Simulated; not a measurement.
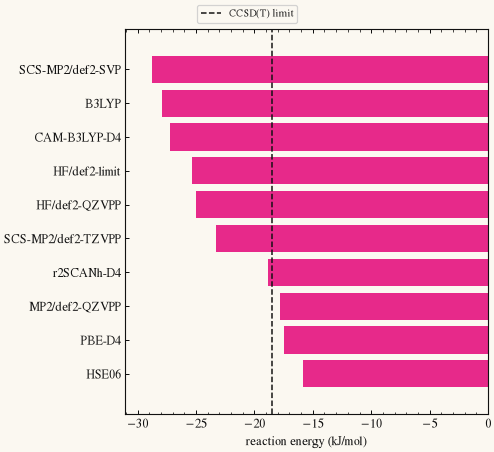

Electronic reaction energy of CH₄AlClO (C[O][AlH][Cl]) + HF (F) → CH₄AlFO (C[O][AlH][F]) + HCl (Cl) (SMILES in brackets) at several levels (functionals in def2-TZVPP unless a basis is named), isolated molecules at PBE0-D4 triple-zeta geometries, minima by their frequencies, no zero-point or thermal terms. The line is frozen-core CCSD(T) at the basis limit (MP2 extrapolated from triple and quadruple zeta, plus CCSD(T) less MP2 in a smaller set). No dispersion term is added to B3LYP and HSE06. The distance of SCS-MP2/def2-SVP, SCS-MP2/def2-TZVPP and MP2/def2-QZVPP to the limit includes basis error.

What range do the values span, the line included?

Answer. From −28.8 kJ/mol (SCS-MP2/def2-SVP) to −15.8 kJ/mol (HSE06).

Which level comes closest to the line (CCSD(T) limit), and which misses most?

Answer. Closest r2SCANh-D4 (−18.8 kJ/mol), against −18.5 kJ/mol; farthest SCS-MP2/def2-SVP (−28.8 kJ/mol).

Known limits of this run: one conformer of each flexible molecule.
